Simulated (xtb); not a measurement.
# Run report: C2H10NSi2, energy and gradient calculation

System: C2H10NSi2, multiplicity 2, SMILES CC[SiH][SiH2]N.
Method: GFN2-xTB (xtb 6.7.1).

The geometry was optimised with GFN2-xTB.

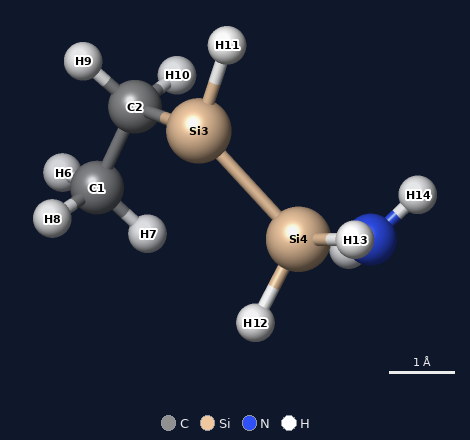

*The structure as given in the input (ball-and-stick view, seen at a tilt; atoms are numbered from 1 in the order of the input).*

Bond lengths as drawn: C–C 1.52 Å, C–H 1.09 Å, C–Si 1.92 Å, H–N 1.01 Å, H–Si 1.47 to 1.48 Å, N–Si 1.74 Å and Si–Si 2.30 Å.

**Input file (coord)**
```
$coord
     -2.759359189917      2.122748253053      1.766497084039  c
      0.075286688805      2.512069629249      2.087542655352  c
      1.916409057505     -0.611572065713      2.056721222259  si
      0.993920352508     -3.271720634087     -1.244044502364  si
      0.961776111128     -2.118590855579     -4.315586448069  n
     -3.759345563286      3.923071434723      1.740210993645  h
     -3.169316375394      1.141394579274      0.004403061870  h
     -3.514852797281      0.995375441624      3.311537163533  h
      0.420426268207      3.536055524400      3.844345444371  h
      0.759688799361      3.734136616783      0.565991871587  h
      4.568771954246      0.152614281825      2.481720627687  h
     -1.569549827330     -4.296802570390     -0.975646700883  h
      2.859457982739     -5.313607506268     -1.369030988246  h
      2.609163757532     -1.624786521953     -5.132156003781  h
     -0.392515013346     -0.880347812418     -4.822524378261  h
$end
```

Hardware: 1 thread of AMD EPYC (Zen 3), 64 GiB of memory available, shared host.

Command:
```bash
xtb coord --gfn 2 --chrg 0 --uhf 1 --acc 0.1 --grad > coord.out
```

**Output**
```
* xtb version 6.7.1
   ID    Z sym.   atoms
    1    6 c      1, 2
    2   14 si     3, 4
    3    7 n      5
    4    1 h      6-15

           -------------------------------------------------
          |                Calculation Setup                |
           -------------------------------------------------

          program call               : xtb coord --gfn 2 --chrg 0 --uhf 1 --acc 0.1 --grad
          coordinate file            : coord
          omp threads                :                     1

           -------------------------------------------------
          |                 G F N 2 - x T B                 |
           -------------------------------------------------

      * Hamiltonian:
        H0-scaling (s, p, d)           1.850000    2.230000    2.230000
        zeta-weighting                 0.500000
      * Dispersion:
        s8                             2.700000
        a1                             0.520000
        a2                             5.000000
        s9                             5.000000
      * Repulsion:
        kExp                           1.500000    1.000000
        rExp                           1.000000
      * Coulomb:
        alpha                          2.000000
        third order                    shell-resolved
        anisotropic                    true
        a3                             3.000000
        a5                             4.000000
        cn-shift                       1.200000
        cn-exp                         4.000000
        max-rad                        5.000000

          ...................................................
          :                      SETUP                      :
          :.................................................:
          :  # basis functions                  42          :
          :  # atomic orbitals                  40          :
          :  # shells                           22          :
          :  # electrons                        31          :
          :  max. iterations                   250          :
          :  Hamiltonian                  GFN2-xTB          :
          :  restarted?                      false          :
          :  GBSA solvation                  false          :
          :  PC potential                    false          :
          :  electronic temp.          300.0000000     K    :
          :  accuracy                    0.1000000          :
          :  -> integral cutoff          0.3500000E+02      :
          :  -> integral neglect         0.1000000E-08      :
          :  -> SCF convergence          0.1000000E-06 Eh   :
          :  -> wf. convergence          0.1000000E-04 e    :
          :  Broyden damping             0.4000000          :
          :  net charge                          0          :
          :  unpaired electrons                  1          :
          ...................................................

 iter      E             dE          RMSdq      gap      omega  full diag
   1    -15.8435908 -0.158436E+02  0.456E+00    2.50       0.0  T
   2    -15.8937987 -0.502079E-01  0.286E+00    2.23       1.0  T
   3    -15.8951452 -0.134647E-02  0.137E+00    2.44       1.0  T
   4    -15.8958142 -0.669001E-03  0.926E-01    2.25       1.0  T
   5    -15.8977321 -0.191789E-02  0.365E-01    2.36       1.0  T
   6    -15.8977586 -0.265192E-04  0.168E-01    2.34       1.0  T
   7    -15.8977806 -0.219675E-04  0.780E-02    2.34       1.0  T
   8    -15.8977847 -0.409938E-05  0.255E-02    2.34       1.0  T
   9    -15.8977851 -0.395144E-06  0.141E-02    2.34       1.8  T
  10    -15.8977851 -0.219446E-07  0.647E-03    2.34       4.0  T
  11    -15.8977852 -0.105557E-06  0.180E-03    2.34      14.3  T
  12    -15.8977852 -0.104354E-08  0.972E-04    2.34      26.6  T
  13    -15.8977852 -0.246911E-08  0.284E-04    2.34      90.8  T
  14    -15.8977852 -0.414619E-10  0.120E-04    2.34     214.3  T
  15    -15.8977852 -0.492832E-10  0.399E-05    2.34     647.6  T
  16    -15.8977852 -0.841993E-12  0.133E-05    2.34    1947.1  T

   *** convergence criteria satisfied after 16 iterations ***

         #    Occupation            Energy/Eh            Energy/eV
      -------------------------------------------------------------
         1        2.0000           -0.7368886             -20.0518
       ...           ...                  ...                  ...
        10        2.0000           -0.4434036             -12.0656
        11        2.0000           -0.4305788             -11.7166
        12        2.0000           -0.4115238             -11.1981
        13        2.0000           -0.3992138             -10.8632
        14        2.0000           -0.3891666             -10.5898
        15        2.0000           -0.3544928              -9.6462
        16        1.0000           -0.2709854              -7.3739 (HOMO)
        17                         -0.1848854              -5.0310 (LUMO)
        18                         -0.1714364              -4.6650
        19                         -0.1490322              -4.0554
        20                         -0.1225406              -3.3345
        21                         -0.1164252              -3.1681
       ...                                ...                  ...
        40                          0.8278434              22.5268
      -------------------------------------------------------------
                  HL-Gap            0.0861000 Eh            2.3429 eV
             Fermi-level           -0.2703372 Eh           -7.3563 eV

 SCC (total)                   0 d,  0 h,  0 min,  0.015 sec
 SCC setup                      ...        0 min,  0.000 sec (  0.953%)
 Dispersion                     ...        0 min,  0.000 sec (  0.589%)
 classical contributions        ...        0 min,  0.000 sec (  0.202%)
 integral evaluation            ...        0 min,  0.002 sec ( 13.179%)
 iterations                     ...        0 min,  0.009 sec ( 57.121%)
 molecular gradient             ...        0 min,  0.004 sec ( 26.731%)
 printout                       ...        0 min,  0.000 sec (  1.069%)

         :::::::::::::::::::::::::::::::::::::::::::::::::::::
         ::                     SUMMARY                     ::
         :::::::::::::::::::::::::::::::::::::::::::::::::::::
         :: total energy             -15.701888675961 Eh    ::
         :: gradient norm              0.000031451603 Eh/a0 ::
         :: HOMO-LUMO gap              2.342900215779 eV    ::
         ::.................................................::
         :: SCC energy               -15.897745214043 Eh    ::
         :: -> isotropic ES            0.028616033965 Eh    ::
         :: -> anisotropic ES          0.003684415508 Eh    ::
         :: -> anisotropic XC          0.007355159749 Eh    ::
         :: -> dispersion             -0.010307336877 Eh    ::
         :: repulsion energy           0.195856538082 Eh    ::
         :: add. restraining           0.000000000000 Eh    ::
         :: total charge               0.000000000000 e     ::
         :::::::::::::::::::::::::::::::::::::::::::::::::::::

           -------------------------------------------------
          |                Property Printout                |
           -------------------------------------------------

    * Orbital Energies and Occupations

         #    Occupation            Energy/Eh            Energy/eV
      -------------------------------------------------------------
         1        2.0000           -0.7368886             -20.0518
       ...           ...                  ...                  ...
         4        2.0000           -0.5715457             -15.5526
         5        2.0000           -0.5400060             -14.6943
         6        2.0000           -0.5096603             -13.8686
         7        2.0000           -0.4905006             -13.3472
         8        2.0000           -0.4759547             -12.9514
         9        2.0000           -0.4489317             -12.2161
        10        2.0000           -0.4434036             -12.0656
        11        2.0000           -0.4305788             -11.7166
        12        2.0000           -0.4115238             -11.1981
        13        2.0000           -0.3992138             -10.8632
        14        2.0000           -0.3891666             -10.5898
        15        2.0000           -0.3544928              -9.6462
        16        1.0000           -0.2709854              -7.3739 (HOMO)
        17                         -0.1848854              -5.0310 (LUMO)
        18                         -0.1714364              -4.6650
        19                         -0.1490322              -4.0554
        20                         -0.1225406              -3.3345
        21                         -0.1164252              -3.1681
        22                         -0.0728498              -1.9823
        23                         -0.0433962              -1.1809
        24                         -0.0324962              -0.8843
        25                          0.0177767               0.4837
        26                          0.0304665               0.8290
        27                          0.0979822               2.6662
       ...                                ...                  ...
        40                          0.8278434              22.5268
      -------------------------------------------------------------
                  HL-Gap            0.0861000 Eh            2.3429 eV
             Fermi-level           -0.2703372 Eh           -7.3563 eV

     #   Z          covCN         q      C6AA      α(0)
     1   6 c        3.763    -0.096    22.379     6.743
     2   6 c        3.695    -0.147    23.539     6.941
     3  14 si       2.747     0.271   185.110    29.878
     4  14 si       3.603     0.389   100.831    19.284
     5   7 n        2.540    -0.413    30.757     8.236
     6   1 h        0.925     0.024     2.674     2.557
     7   1 h        0.925     0.015     2.817     2.624
     8   1 h        0.925     0.022     2.696     2.568
     9   1 h        0.924     0.014     2.818     2.625
    10   1 h        0.924     0.003     3.004     2.711
    11   1 h        0.914    -0.102     5.631     3.712
    12   1 h        0.917    -0.121     6.366     3.946
    13   1 h        0.918    -0.134     6.931     4.118
    14   1 h        0.861     0.137     1.489     1.912
    15   1 h        0.861     0.136     1.498     1.917

 Mol. C6AA /au·bohr⁶  :       3185.295139
 Mol. C8AA /au·bohr⁸  :     113626.582755
 Mol. α(0) /au        :         99.771960

Wiberg/Mayer (AO) data.
largest (>0.10) Wiberg bond orders for each atom

 ---------------------------------------------------------------------------
     #   Z sym  total        # sym  WBO       # sym  WBO       # sym  WBO
 ---------------------------------------------------------------------------
     1   6 c    3.997 --     2 c    1.034     8 h    0.992     7 h    0.991
                             6 h    0.985
     2   6 c    3.972 --     1 c    1.034     9 h    0.984    10 h    0.981
                             3 si   0.884
     3  14 si   2.833 --     4 si   0.927    11 h    0.889     2 c    0.884
     4  14 si   3.933 --     5 n    1.121     3 si   0.927    13 h    0.882
                            12 h    0.881
     5   7 n    3.185 --     4 si   1.121    15 h    0.975    14 h    0.974
     6   1 h    0.999 --     1 c    0.985
     7   1 h    1.000 --     1 c    0.991
     8   1 h    0.999 --     1 c    0.992
     9   1 h    1.000 --     2 c    0.984
    10   1 h    1.000 --     2 c    0.981
    11   1 h    0.989 --     3 si   0.889
    12   1 h    0.985 --     4 si   0.881
    13   1 h    0.982 --     4 si   0.882
    14   1 h    0.981 --     5 n    0.974
    15   1 h    0.981 --     5 n    0.975
 ---------------------------------------------------------------------------

Topologies differ in total number of bonds
Writing topology from bond orders to xtbtopo.mol

molecular dipole:
                 x           y           z       tot (Debye)
 q only:        0.204      -0.070       0.236
   full:        0.050       0.412      -0.318       1.329
molecular quadrupole (traceless):
                xx          xy          yy          xz          yz          zz
 q only:        0.676      -0.070      -2.833      -0.068      -4.528       2.157
  q+dip:        1.510       0.479      -2.954      -2.277      -3.407       1.444
   full:        1.741      -0.441      -2.632      -2.542      -4.379       0.892

           -------------------------------------------------
          | TOTAL ENERGY              -15.701888675961 Eh   |
          | GRADIENT NORM               0.000031451603 Eh/α |
          | HOMO-LUMO GAP               2.342900215779 eV   |
           -------------------------------------------------

------------------------------------------------------------------------
------------------------------------------------------------------------
 total:
 *  cpu-time:     0 d,  0 h,  0 min,  0.030 sec
 * ratio c/w:     0.996 speedup
 SCF:
 *  cpu-time:     0 d,  0 h,  0 min,  0.015 sec
 * ratio c/w:     1.000 speedup
```

**Standard error**
```
normal termination of xtb
```

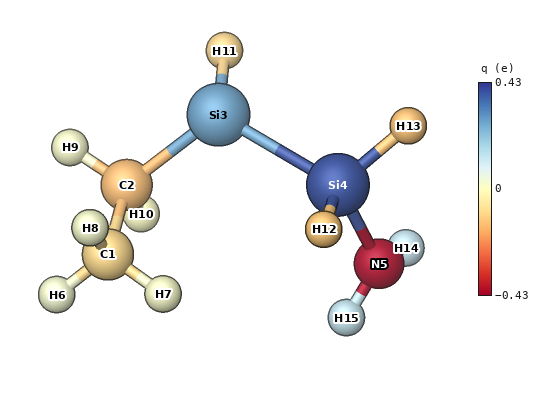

*Mulliken charges, as the colour of each atom (ball-and-stick view, seen at a tilt; atoms are numbered from 1 in the order of the input).*

By element: C −0.15 to −0.10, Si +0.27 to +0.39, N −0.41 and H −0.13 to +0.14 e.

**Summary**

- outcome: converged
- electrons treated: 31
- total energy: −15.701889 hartree
- dispersion energy: −0.010307 hartree
- basis functions: 42
- largest force: 0.001 eV/Å
- dipole moment: 1.33 D
- peak memory: 0.071 GiB

**Notes**

Settings chosen away from the usual ones: method = gfn2-xtb; task = gradient; x = {"accuracy": 0.1}; geo = {"prev": "A"}. The record of the run, not the program, notes: no spin polarisation: high-spin states lie too high.
